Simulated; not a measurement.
## Neighbourhoods of single atoms in generalised stacking fault on (111) (glide set) of a GaP-AlP solid solution (72 atoms)

The cell holds 72 atoms: 18 Al, 36 P and 18 Ga. Cell: a = 6.683 Å, b = 11.576 Å, c = 19.176 Å, α = 90.0°, β = 85.0°, γ = 90.0°. It derives from GaP and AlP. Zinc-blende GaP lattice (a = 5.4569 Å, the value set for the mixture), cell with z along [111], 1 x 3 x 2 periods; the third cell vector is tilted by 0.250 of 1/2[11-2] and lengthened by 0.2 Å, so the cell holds one fault (glide set); displaced by a Gaussian of 0.01 Å; 18 of 36 Ga sites given to Al at random (lattice constant by Vegard's rule between GaP and AlP).

Computed with an electronic-structure code: Kohn-Sham DFT, PBE, PAW (set soft_2), plane waves; cutoff 420 eV, k-mesh 2×1×1, gaussian smearing of 0.025 eV. Geometry: the geometry as built.

The whole cell was solved; only parts of it are printed.

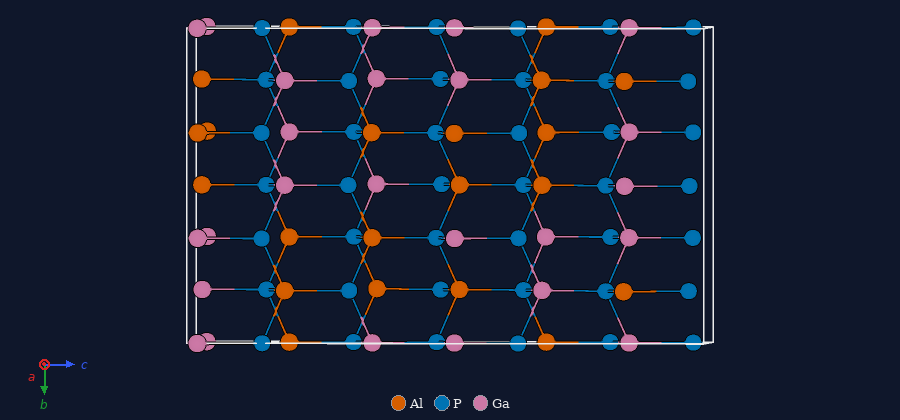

The whole cell (aluminium orange, phosphorus blue, gallium pink). Bonds to atoms that aren't drawn are left out. Some periodic images of atoms are drawn too.

Local excerpt of 46 atoms (numbers count through the whole input) about Al11, which has 3 bonded neighbours where the commonest count for Al is 4; x, y, z are measured from there.

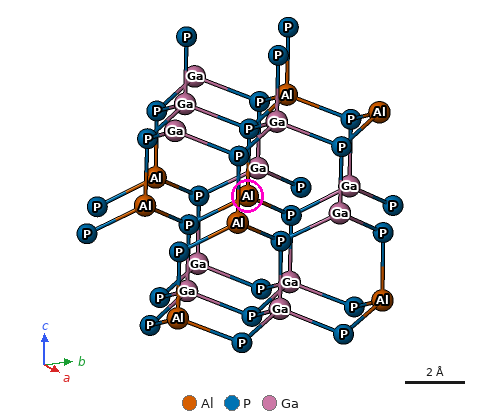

The atoms of the table, within 6.0 Å (arrows a, b, c point along x, y, z); some may hide others; the central atom is ringed.

```
atom      x      y      z  distance (Å)  bonds  Löwdin charge (e)     Fx     Fy  Fz (eV/Å)
Al11   0.00   0.00   0.00          0.00      3               0.44   1.53  -0.09       0.10
 P68  -0.55   1.93  -0.99          2.24      3              -0.17  -1.32  -0.01      -0.02
 P54  -0.53  -1.95  -0.97          2.24      3              -0.31  -1.43   0.12       0.07
 P12   0.00   0.00   2.37          2.37      4              -0.18  -0.10   0.02      -0.21
 P70   2.79  -0.01  -0.93          2.94      3              -0.20  -1.56   0.28      -0.28
Ga33   0.00   3.84   0.02          3.84      3               0.11   1.29   0.05       0.08
Al15  -3.33  -1.94   0.02          3.85      3               0.43   1.52  -0.12       0.04
Ga37  -3.34   1.93   0.02          3.85      3               0.11   1.30  -0.07       0.07
Al39  -1.13   1.93   3.15          3.86      4               0.41   0.18  -0.06       0.23
Ga17  -1.11  -1.93   3.16          3.86      4               0.07   0.01  -0.06       0.13
Ga37   3.35   1.93   0.02          3.86      3               0.11   1.30  -0.07       0.07
Ga13   2.22  -0.01   3.16          3.87      4               0.08   0.12   0.11      -0.12
Al15   3.36  -1.94   0.02          3.88      3               0.43   1.52  -0.12       0.04
 Al1   0.00  -3.88   0.00          3.88      3               0.44   1.57   0.23       0.24
Ga67  -0.55   1.92  -3.34          3.89      4               0.08  -0.13   0.16       0.05
Ga53  -0.56  -1.95  -3.33          3.90      4               0.08   0.06   0.35       0.14
 P70  -3.90  -0.01  -0.93          4.01      3              -0.20  -1.56   0.28      -0.28
 P48   0.56   0.00  -4.13          4.17      4              -0.09   0.13  -0.18       0.09
Ga69   2.80   0.00  -3.32          4.34      4               0.08  -0.13  -0.02       0.21
 P34   0.00   3.84   2.38          4.52      4              -0.27   0.03   0.10      -0.06
  P2   0.03  -3.86   2.37          4.53      4              -0.18  -0.30  -0.02      -0.15
 P38  -3.33   1.94   2.38          4.53      4              -0.18  -0.12  -0.18      -0.05
 P16   3.34  -1.94   2.37          4.53      4              -0.10   0.15   0.10      -0.07
 P16  -3.35  -1.94   2.37          4.54      4              -0.10   0.15   0.10      -0.07
 P38   3.35   1.94   2.38          4.54      4              -0.18  -0.12  -0.18      -0.05
 P72   2.79   3.85  -0.96          4.85      3              -0.15  -1.39   0.14      -0.41
 P56   2.78  -3.85  -0.98          4.85      3              -0.29  -1.46  -0.18       0.02
Ga69  -3.88   0.00  -3.32          5.11      4               0.08  -0.13  -0.02       0.21
 P52  -2.77  -1.94  -4.09          5.30      4              -0.17  -0.20   0.07      -0.50
 P66  -2.79   1.92  -4.13          5.34      4              -0.09   0.14   0.07      -0.15
 Ga3   2.22  -3.86   3.17          5.46      4               0.07   0.11  -0.05       0.17
Ga13  -4.46  -0.01   3.16          5.47      4               0.08   0.12   0.11      -0.12
Al35   2.24   3.86   3.16          5.47      4               0.41  -0.17  -0.13       0.09
 P72  -3.90   3.85  -0.96          5.56      3              -0.15  -1.39   0.14      -0.41
 P56  -3.90  -3.85  -0.98          5.57      3              -0.29  -1.46  -0.18       0.02
 P26   0.55  -3.84  -4.12          5.66      4              -0.17   0.21  -0.26      -0.29
 P62   0.55   3.88  -4.13          5.69      4              -0.09   0.31  -0.23       0.06
Al55   2.78  -3.85  -3.33          5.80      4               0.42   0.05  -0.19       0.06
Al71   2.81   3.87  -3.36          5.85      4               0.41  -0.23  -0.21       0.37
 P32  -0.55   5.77  -0.97          5.88      3              -0.17  -1.40  -0.26      -0.18
 P32  -0.55  -5.80  -0.97          5.91      3              -0.17  -1.40  -0.26      -0.18
 P14   2.23  -0.01   5.51          5.94      4              -0.18   0.03   0.15       0.19
 P40  -1.10   1.91   5.54          5.96      4              -0.26   0.13   0.13      -0.25
 P18  -1.10  -1.94   5.54          5.97      4              -0.09   0.06  -0.11      -0.26
 P52   3.92  -1.94  -4.09          5.98      4              -0.17  -0.20   0.07      -0.50
 P66   3.89   1.92  -4.13          5.99      4              -0.09   0.14   0.07      -0.15
```

The column of bonds counts only the pairs P-Al within 2.68 Å, P-Ga within 2.68 Å; other neighbours, such as metal atoms beside each other in a compound, aren't counted, and periodic images can show an atom twice.

Local excerpt of 34 atoms (numbers count through the whole input) about P70, which bears the longest force; x, y, z are measured from there.

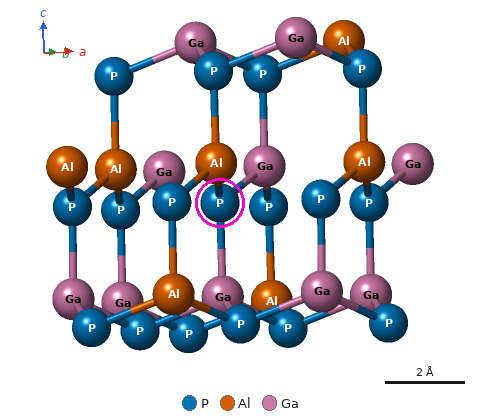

The atoms of the table, within 5.6 Å (arrows a, b, c point along x, y, z); some may hide others; the central atom is ringed.

```
atom      x      y      z  distance (Å)  bonds  Löwdin charge (e)     Fx     Fy  Fz (eV/Å)
 P70   0.00   0.00   0.00          0.00      3              -0.20  -1.56   0.28      -0.28
Al15   0.57  -1.93   0.96          2.22      3               0.43   1.52  -0.12       0.04
Ga37   0.56   1.94   0.96          2.24      3               0.11   1.30  -0.07       0.07
Ga69   0.01   0.01  -2.39          2.39      4               0.08  -0.13  -0.02       0.21
Al11  -2.79   0.01   0.93          2.94      3               0.44   1.53  -0.09       0.10
 P54  -3.32  -1.94  -0.04          3.84      3              -0.31  -1.43   0.12       0.07
 P56   0.00  -3.84  -0.05          3.84      3              -0.29  -1.46  -0.18       0.02
 P68  -3.33   1.94  -0.05          3.86      3              -0.17  -1.32  -0.01      -0.02
 P72   0.00   3.86  -0.03          3.86      3              -0.15  -1.39   0.14      -0.41
 P52   1.13  -1.92  -3.16          3.87      4              -0.17  -0.20   0.07      -0.50
 P16   0.55  -1.93   3.31          3.87      4              -0.10   0.15   0.10      -0.07
 P68   3.35   1.94  -0.05          3.87      3              -0.17  -1.32  -0.01      -0.02
 P54   3.37  -1.94  -0.04          3.88      3              -0.31  -1.43   0.12       0.07
 P38   0.57   1.95   3.31          3.88      4              -0.18  -0.12  -0.18      -0.05
 P66   1.11   1.93  -3.19          3.89      4              -0.09   0.14   0.07      -0.15
 P48  -2.23   0.01  -3.19          3.89      4              -0.09   0.13  -0.18       0.09
Al11   3.90   0.01   0.93          4.01      3               0.44   1.53  -0.09       0.10
Ga13  -0.56   0.00   4.10          4.14      4               0.08   0.12   0.11      -0.12
 P12  -2.78   0.01   3.31          4.32      4              -0.18  -0.10   0.02      -0.21
Al55   0.00  -3.84  -2.40          4.53      4               0.42   0.05  -0.19       0.06
Ga67  -3.33   1.93  -2.41          4.54      4               0.08  -0.13   0.16       0.05
Ga53   3.34  -1.94  -2.39          4.54      4               0.08   0.06   0.35       0.14
Ga53  -3.34  -1.94  -2.39          4.55      4               0.08   0.06   0.35       0.14
Ga67   3.35   1.93  -2.41          4.56      4               0.08  -0.13   0.16       0.05
Al71   0.02   3.89  -2.42          4.58      4               0.41  -0.23  -0.21       0.37
Ga33  -2.78   3.86   0.95          4.85      3               0.11   1.29   0.05       0.08
 Al1  -2.78  -3.87   0.93          4.86      3               0.44   1.57   0.23       0.24
 P12   3.90   0.01   3.31          5.11      4              -0.18  -0.10   0.02      -0.21
Al39   2.77   1.94   4.08          5.30      4               0.41   0.18  -0.06       0.23
Ga17   2.79  -1.92   4.09          5.31      4               0.07   0.01  -0.06       0.13
 P26  -2.23  -3.83  -3.18          5.46      4              -0.17   0.21  -0.26      -0.29
 P48   4.45   0.01  -3.19          5.48      4              -0.09   0.13  -0.18       0.09
 P62  -2.24   3.89  -3.20          5.51      4              -0.09   0.31  -0.23       0.06
Ga33   3.90   3.86   0.95          5.57      3               0.11   1.29   0.05       0.08
```

The column of bonds counts only the pairs P-Al within 2.68 Å, P-Ga within 2.68 Å; other neighbours, such as metal atoms beside each other in a compound, aren't counted, and periodic images can show an atom twice.

Local excerpt of 35 atoms (numbers count through the whole input) about P50, whose charge lies farthest from its element's mean; x, y, z are measured from there.

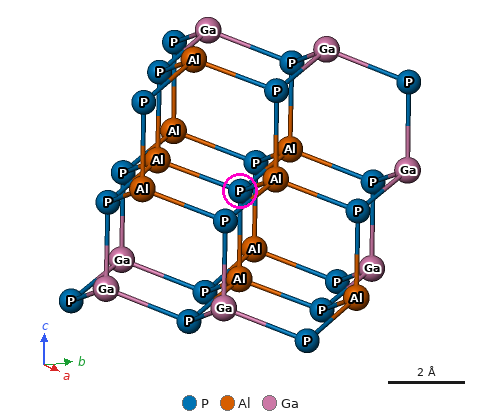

The atoms of the table, within 5.5 Å (arrows a, b, c point along x, y, z); some may hide others; the central atom is ringed.

```
atom      x      y      z  distance (Å)  bonds  Löwdin charge (e)     Fx     Fy  Fz (eV/Å)
 P50   0.00   0.00   0.00          0.00      4              -0.35  -0.10   0.04      -0.24
Al51   2.22   0.03   0.76          2.35      4               0.41   0.02  -0.20       0.43
Al25  -1.11  -1.93   0.76          2.36      4               0.40  -0.21   0.09       0.17
Al47  -1.12   1.92   0.78          2.36      4               0.40   0.07   0.09      -0.06
Al49  -0.01   0.01  -2.39          2.39      4               0.40   0.09  -0.19       0.18
 P24   3.33  -1.92  -0.02          3.84      4              -0.26   0.08   0.04       0.05
 P26  -1.13  -1.91   3.14          3.84      4              -0.17   0.21  -0.26      -0.29
 P28  -0.02  -3.85  -0.04          3.85      4              -0.18   0.16  -0.20       0.26
 P48  -1.13   1.94   3.13          3.85      4              -0.09   0.13  -0.18       0.09
 P44   1.11   1.93  -3.14          3.85      4              -0.19  -0.06   0.13      -0.35
 P46   3.34   1.94  -0.02          3.86      4              -0.26   0.17  -0.05      -0.10
 P64   0.00   3.86  -0.02          3.86      4              -0.09  -0.15  -0.02       0.05
 P24  -3.36  -1.92  -0.02          3.86      4              -0.26   0.08   0.04       0.05
 P46  -3.35   1.94  -0.02          3.87      4              -0.26   0.17  -0.05      -0.10
 P52   2.23   0.00   3.17          3.88      4              -0.17  -0.20   0.07      -0.50
 P20  -2.22   0.01  -3.18          3.88      4              -0.27  -0.22   0.00       0.05
 P22   1.11  -1.93  -3.19          3.89      4              -0.09  -0.12   0.10       0.07
Al55   1.10  -1.91   3.92          4.50      4               0.42   0.05  -0.19       0.06
Al29   2.22  -3.85   0.76          4.52      4               0.40  -0.17   0.12      -0.03
Ga65   2.23   3.86   0.74          4.52      4               0.06  -0.15   0.12       0.40
Ga23   3.32  -1.92  -2.39          4.52      4               0.06   0.16  -0.07      -0.01
Al45   3.33   1.94  -2.37          4.52      4               0.40   0.19  -0.03      -0.11
Al51  -4.46   0.03   0.76          4.52      4               0.41   0.02  -0.20       0.43
Ga53  -2.24  -0.02   3.93          4.53      4               0.08   0.06   0.35       0.14
Ga69   1.12   1.94   3.94          4.53      4               0.08  -0.13  -0.02       0.21
Ga27  -0.01  -3.86  -2.38          4.54      4               0.06  -0.05   0.18      -0.10
Al45  -3.36   1.94  -2.37          4.54      4               0.40   0.19  -0.03      -0.11
Ga63  -0.02   3.87  -2.37          4.54      4               0.07   0.18   0.00       0.03
Ga23  -3.36  -1.92  -2.39          4.55      4               0.06   0.16  -0.07      -0.01
 P30   2.22  -3.86   3.12          5.43      4              -0.27  -0.01   0.30       0.10
 P66   2.21   3.86   3.13          5.44      4              -0.09   0.14   0.07      -0.15
 P52  -4.45   0.00   3.17          5.46      4              -0.17  -0.20   0.07      -0.50
 P10  -2.23  -3.87  -3.15          5.47      4              -0.09  -0.08   0.21      -0.12
 P42  -2.23   3.87  -3.16          5.47      4              -0.26  -0.17  -0.14      -0.06
 P20   4.47   0.01  -3.18          5.49      4              -0.27  -0.22   0.00       0.05
```

The column of bonds counts only the pairs P-Al within 2.68 Å, P-Ga within 2.68 Å; other neighbours, such as metal atoms beside each other in a compound, aren't counted, and periodic images can show an atom twice.

The surroundings of Al39, picked at random, nearest first, numbered as they follow in the input and with coordinates relative to it.

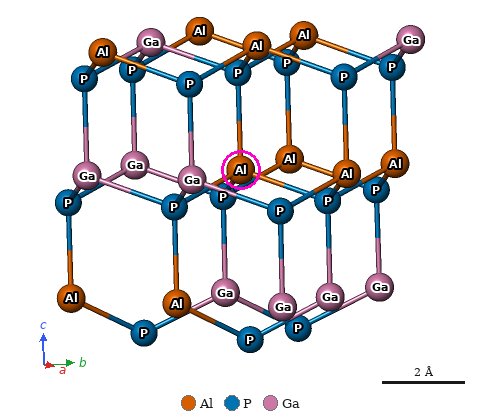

The atoms of the table, within 5.5 Å (arrows a, b, c point along x, y, z); some may hide others; the central atom is ringed.

```
atom      x      y      z  distance (Å)  bonds  Löwdin charge (e)     Fx     Fy  Fz (eV/Å)
Al39   0.00   0.00   0.00          0.00      4               0.41   0.18  -0.06       0.23
 P38  -2.21   0.01  -0.77          2.34      4              -0.18  -0.12  -0.18      -0.05
 P34   1.13   1.92  -0.77          2.36      4              -0.27   0.03   0.10      -0.06
 P12   1.13  -1.93  -0.78          2.36      4              -0.18  -0.10   0.02      -0.21
 P40   0.02  -0.01   2.39          2.39      4              -0.26   0.13   0.13      -0.25
Ga37  -2.21   0.01  -3.13          3.83      3               0.11   1.30  -0.07       0.07
Al35  -3.32   1.94   0.01          3.84      4               0.41  -0.17  -0.13       0.09
Ga33   1.13   1.92  -3.14          3.85      3               0.11   1.29   0.05       0.08
Ga43  -1.09  -1.94   3.15          3.85      4               0.07  -0.15   0.00       0.35
Ga17   0.01  -3.86   0.00          3.86      4               0.07   0.01  -0.06       0.13
Ga13  -3.34  -1.94   0.01          3.86      4               0.08   0.12   0.11      -0.12
Al11   1.13  -1.93  -3.15          3.86      3               0.44   1.53  -0.09       0.10
 Al7   0.02   3.86   0.01          3.86      4               0.41  -0.09   0.01      -0.08
Al57  -1.12   1.91   3.17          3.86      4               0.41   0.21   0.16      -0.09
Ga13   3.35  -1.94   0.01          3.87      4               0.08   0.12   0.11      -0.12
Al35   3.37   1.94   0.01          3.89      4               0.41  -0.17  -0.13       0.09
Al41   2.27   0.00   3.17          3.90      4               0.41  -0.20  -0.12      -0.04
 P68   0.58   0.00  -4.14          4.18      3              -0.17  -1.32  -0.01      -0.02
 P14  -3.32  -1.94   2.36          4.51      4              -0.18   0.03   0.15       0.19
  P6  -2.24   3.86  -0.76          4.52      4              -0.18   0.41   0.15      -0.32
 P16  -2.22  -3.87  -0.78          4.53      4              -0.10   0.15   0.10      -0.07
  P8   0.01   3.86   2.37          4.53      4              -0.17   0.02  -0.26      -0.08
 P36  -3.33   1.93   2.39          4.53      4              -0.27  -0.02   0.04      -0.23
 P14   3.36  -1.94   2.36          4.54      4              -0.18   0.03   0.15       0.19
 P18   0.02  -3.86   2.39          4.54      4              -0.09   0.06  -0.11      -0.26
 P38   4.48   0.01  -0.77          4.54      4              -0.18  -0.12  -0.18      -0.05
 P36   3.35   1.93   2.39          4.55      4              -0.27  -0.02   0.04      -0.23
 P70  -2.77  -1.94  -4.08          5.30      3              -0.20  -1.56   0.28      -0.28
 P72  -2.77   1.93  -4.11          5.32      3              -0.15  -1.39   0.14      -0.41
Al41  -4.41   0.00   3.17          5.43      4               0.41  -0.20  -0.12      -0.04
Al15  -2.20  -3.86  -3.13          5.43      3               0.43   1.52  -0.12       0.04
 Ga5  -2.20   3.87  -3.15          5.45      3               0.11   1.25  -0.06       0.24
Ga37   4.47   0.01  -3.13          5.46      3               0.11   1.30  -0.07       0.07
Al19   2.24  -3.85   3.15          5.46      4               0.40   0.05   0.01       0.10
 Ga9   2.23   3.87   3.18          5.48      4               0.07   0.06   0.13       0.08
```

The column of bonds counts only the pairs P-Al within 2.68 Å, P-Ga within 2.68 Å; other neighbours, such as metal atoms beside each other in a compound, aren't counted, and periodic images can show an atom twice.

Neighbours are counted within 2.68 Å (P-Al), 2.68 Å (P-Ga).

Length of the force by element and coordination:

```
element  coordination  atoms  mean length of the force (eV/Å)  spread  least   most
     Al           all     18                            0.463   0.498  0.107   1.60
     Al             3      3                             1.55  0.0365   1.52   1.60
     Al             4     15                            0.245   0.111  0.107  0.484
     Ga           all     18                            0.410   0.402  0.140   1.30
     Ga             3      3                             1.29  0.0115   1.27   1.30
     Ga             4     15                            0.234  0.0896  0.140  0.448
      P           all     36                            0.475   0.450  0.103   1.61
      P             3      6                             1.46  0.0852   1.32   1.61
      P             4     30                            0.279   0.105  0.103  0.541
```

Löwdin charges by element and coordination (they lack the spilled electrons, 0.029 e an atom on average):

```
element  coordination  atoms  mean charge (e)  spread   least     most
     Al           all     18            0.412  0.0123   0.401    0.441
     Al             3      3            0.438  0.0028   0.434    0.441
     Al             4     15            0.407  0.0046   0.401    0.417
     Ga           all     18           0.0767  0.0159   0.061    0.113
     Ga             3      3            0.109   0.003   0.106    0.113
     Ga             4     15           0.0702  0.0071   0.061   0.0814
      P           all     36           -0.187  0.0714  -0.351  -0.0858
      P             3      6           -0.214  0.0605  -0.308   -0.147
      P             4     30           -0.181  0.0721  -0.351  -0.0858
```

 The Löwdin charges lack the electrons that the projection spills, 0.029 e an atom on average.

Cost of the run (SCF and DOS, PBE, AlGaP2, 72 atoms, k-mesh 2×1×1, cutoff 420 eV): 45 s of wall time on 4 threads of Arm Neoverse V2, shared host.

[Logs are printed without paths, hosts, clocks, repeated set-up lines and the standing remarks that a program may print on its own settings, such as how far it seeks lower states.]

[Hosts, paths, dates, database ids (printed as entryN), source tags and the programs' standing remarks are cut or masked in the printed files.]
